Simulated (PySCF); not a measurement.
**RPA@PBE/STO-3G run of CaCl (SMILES [Cl][Ca])**

What is the vertical ionisation energy of CaCl at RPA@PBE/STO-3G? Input form: a Python script.

The results are computed with PySCF 2.14.0.

**1. The system as given**

CaCl has 2 atoms, charge 0, and is taken as a doublet. As SMILES, `[Cl][Ca]`. Geometry: a GFN2-xTB relaxation, a rough one for these elements and not checked as a minimum.

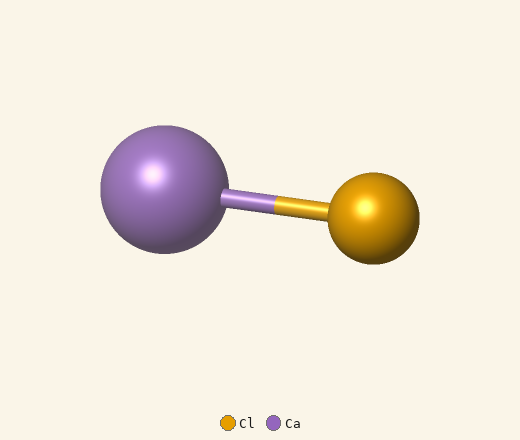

The structure, seen from a chosen angle (chlorine amber, calcium purple).

**2. The energy at RPA@PBE/STO-3G**

The input, input.py:

```python
# calcium monochloride
from pyscf import gto, dft
from pyscf.gw.urpa import URPA

system = gto.M(
    atom='''
Cl     0.000000     0.000000     0.000000
Ca     0.000000     0.000000     4.468031
''',
    verbose=3,
    max_memory=1860,
    unit='bohr',
    basis='sto-3g',
    charge=0,
    spin=1,
)

calc0 = dft.UKS(system, xc='pbe')
calc0.grids.level = 5
calc0.conv_tol = 1e-10
calc0.kernel()
if not calc0.converged:
    calc0 = calc0.newton().run(calc0.mo_coeff, calc0.mo_occ)

rpa = URPA(calc0, frozen=10)
rpa.kernel()
e_exx = calc0.to_hf().energy_tot(calc0.make_rdm1())
e_final = e_exx + rpa.e_corr
print(f'total energy: {e_final:.8f} hartree')
```

Started as:

```bash
$ OMP_NUM_THREADS=1 python input.py
```

Standard output:

```text
converged SCF energy = -1125.49689668226  <S^2> = 0.7513473  2S+1 = 2.0013468
E(URPA) = -1133.50054847016  E_corr = -0.0451763328834705  E_hf = -1133.45537213728
total energy: -1124.64320967 hartree
```

It took 3.9 s on 1 thread of Intel Xeon Platinum 8259CL at 2.50GHz (Skylake/Cascade Lake), shared host; peak memory 0.19 GiB.

**3. The singlet cation**

The input, run.py:

```python
from pyscf import gto, dft
from pyscf.gw.rpa import RPA

mol = gto.Mole()
mol.atom = '''
Cl     0.000000     0.000000     0.000000
Ca     0.000000     0.000000     4.468031
'''
mol.charge = 1
mol.unit = 'bohr'
mol.verbose = 3
mol.basis = 'sto-3g'
mol.max_memory = 1860
mol.build()

mf = dft.RKS(mol, xc='pbe')
mf.conv_tol = 1e-10
mf.grids.level = 5
mf.kernel()
if not mf.converged:
    mf = mf.newton().run(mf.mo_coeff, mf.mo_occ)

rpa = RPA(mf, frozen=10)
rpa.kernel()
e_exx = mf.to_hf().energy_tot(mf.make_rdm1())
e_final = e_exx + rpa.e_corr
print('Final energy', e_final)
```

Started as:

```bash
$ OMP_NUM_THREADS=1 python run.py
```

Standard output:

```text
converged SCF energy = -1125.29772473748
E(RPA) = -1133.32478595064  E_corr = -0.0513055837086271  E_hf = -1133.27348036693
Final energy -1124.4667619142347
```

Run time: 3 s. Hardware: 1 thread of Intel Xeon Platinum 8259CL at 2.50GHz (Skylake/Cascade Lake), shared host; peak memory 0.19 GiB.

**4. Outcome**

Level: RPA@PBE/STO-3G, 10 core orbitals frozen.

| quantity | value |
| --- | --- |
| doublet CaCl: total energy | -1124.64321 Eh |
| doublet CaCl: dipole moment (PBE Kohn–Sham density) | 3.66 D |
| doublet CaCl: HOMO energy (PBE Kohn–Sham orbitals) (highest over α and β) | -2.48 eV |
| doublet CaCl: LUMO energy (PBE Kohn–Sham orbitals) (lowest over α and β) | -1.45 eV |
| doublet CaCl: RPA correlation energy (valence) | -45.2 mEh |
| doublet CaCl: ⟨S²⟩ | 0.751 |
| singlet cation: total energy | -1124.46676 Eh |
| singlet cation: HOMO energy (PBE Kohn–Sham orbitals) | -9.82 eV |
| singlet cation: LUMO energy (PBE Kohn–Sham orbitals) | -8.17 eV |
| singlet cation: HOMO–LUMO gap (PBE Kohn–Sham orbitals) | 1.64 eV |
| singlet cation: RPA correlation energy (valence) | -51.3 mEh |
| vertical ionisation energy (to the singlet cation) | 4.801 eV |

What this shows: The vertical ionisation energy comes to 4.80 eV (463 kJ/mol).
